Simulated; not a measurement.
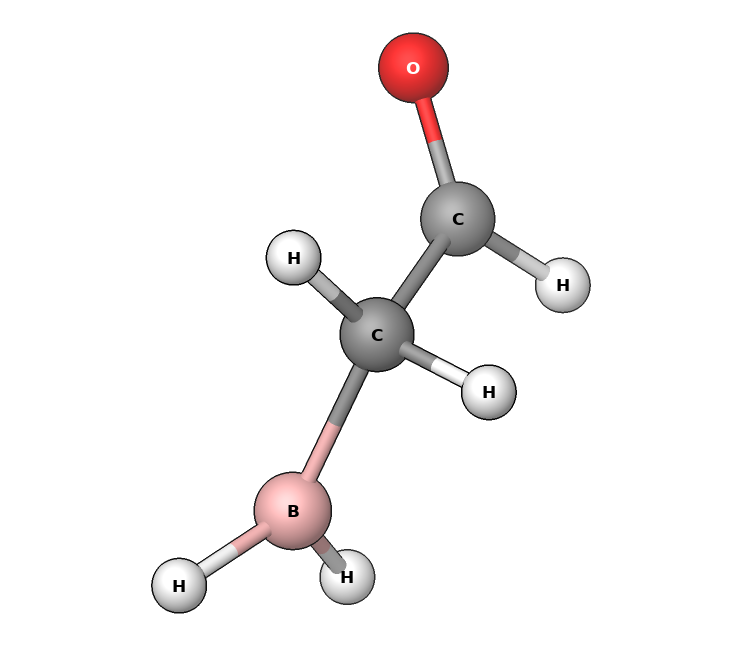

Rendered structure (ball-and-stick style). Every bond is drawn as one stick, whatever its order.

What does the picture show?

Formula C₂H₅BO. The point group is C1. Coordination: 1 B trigonal planar; 1 C tetrahedral; 1 C trigonal planar.

The parts below concern this one geometry. Atoms keep their numbers from picture to picture. The computed structure is the end point of a PBE0-D4/def2-TZVP optimisation. No frequency run is at hand to confirm it as a minimum.

**Geometry**

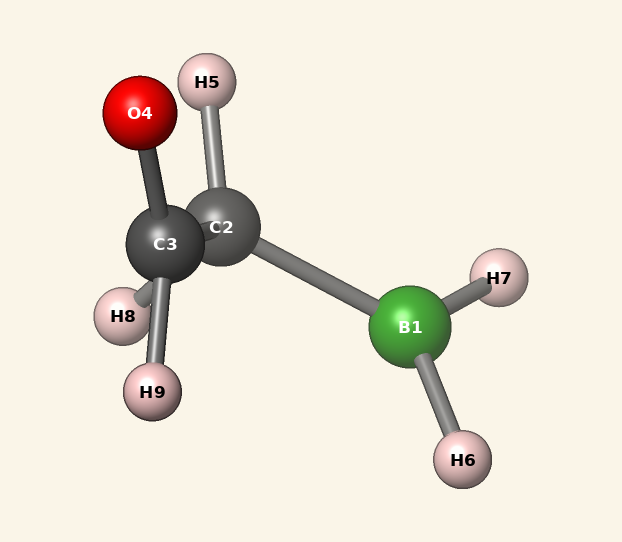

C2 lies behind C3. The molecule seen a little off the C3–C2 bond, C3 in front. Distant atoms are faded towards the background colour. No frequency run is at hand to confirm it as a minimum.

**What is the torsion angle O4–C3–C2–B1? The sign is positive where the front bond must turn clockwise to cover the back bond.**

121°, anticlinal.

**Electronic properties**

No frequency run is at hand to confirm it as a minimum. Method: RKS B3LYP-D4/def2-TZVPP.

**What is the dispersion correction?**

−19.7 kJ/mol.

**Dipole moment**

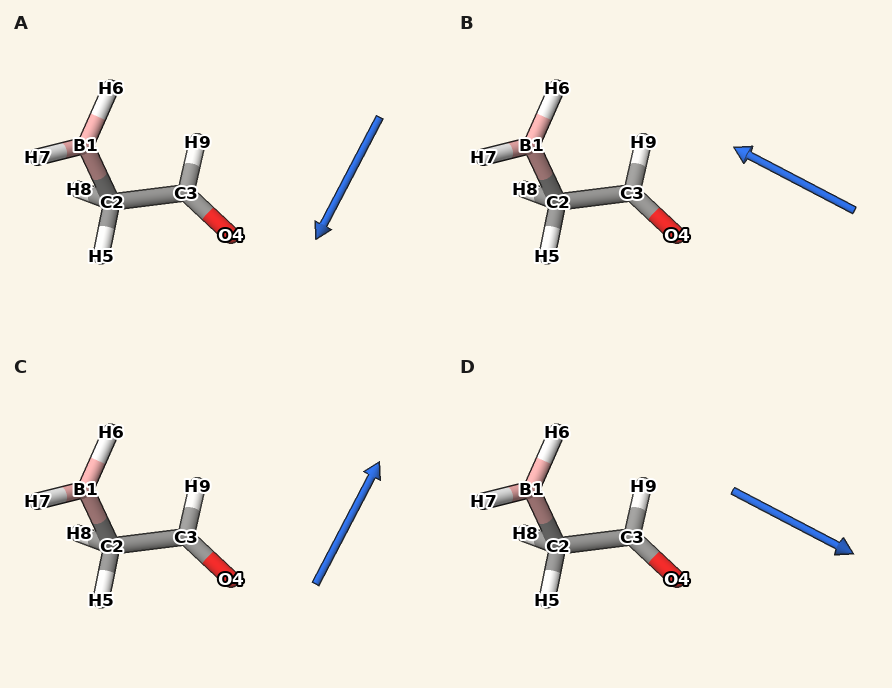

The same molecule four times, each with an arrow. No frequency run is at hand to confirm it as a minimum. Level of theory: RKS PBE0-D4/def2-TZVP.

**Which arrow points along the dipole moment, from the negative to the positive end?**

B. The dipole moment is 2.69 D; it points from the side of O4 to the side of H7 (the outermost atoms at the two ends).

**Charges**

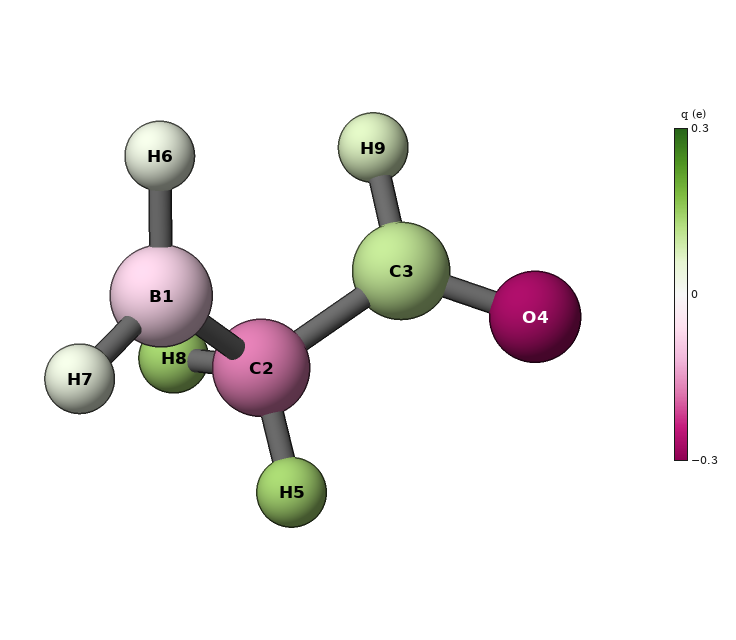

Atoms are coloured by their Mulliken charges. No frequency run is at hand to confirm it as a minimum. Method: RKS PBE0-D4/def2-TZVP.

**Which atom carries the highest charge (most positive or least negative)?**

H5, H8 (0.14 e).

**And the lowest?**

O4 (−0.27 e).

Give the Mulliken charges atom by atom.

```tsv
atom	value (e)
B1	−0.08
C2	−0.17
C3	0.11
O4	−0.27
H5	0.14
H6	0.03
H7	0.03
H8	0.14
H9	0.07
```

Mulliken values depend strongly on the basis set and can even reverse the polarity of a bond.

Wall-clock times with 9 atoms in the input: B3LYP-D4/def2-TZVPP, 2.7 s; PBE0-D4/def2-TZVP, 34 s. They ran on 2 threads of Arm Neoverse V2. Launch command: `dft run in.yaml --threads 2 --pin off --events-out ev --progress --plain --max-ram 4352MiB`. Each time covers all that its run computed. The hosts were shared with other jobs. The program was a development build.
